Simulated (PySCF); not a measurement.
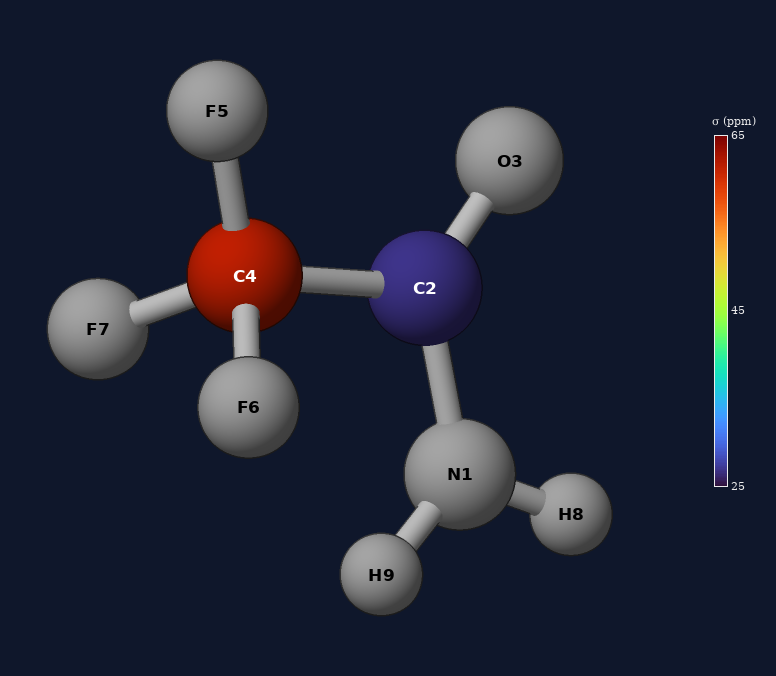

Atoms are coloured by their isotropic NMR shieldings (C only, the others grey). Geometry: a frame of a GFN2-xTB molecular-dynamics simulation, not a minimum. Method: GIAO PBE0/pcSseg-1 NMR shielding, non-relativistic, gas phase (PySCF 2.14.0).

Give the isotropic NMR shieldings of the C atoms atom by atom.

```json
{"atom": "C2", "σ (ppm)": "26.7"}
{"atom": "C4", "σ (ppm)": "61.7"}
```

Timing: the PBE0/pcSseg-1 NMR shielding run behind this (9 atoms in its input) took 32 s of wall time on one thread (processor not recorded).
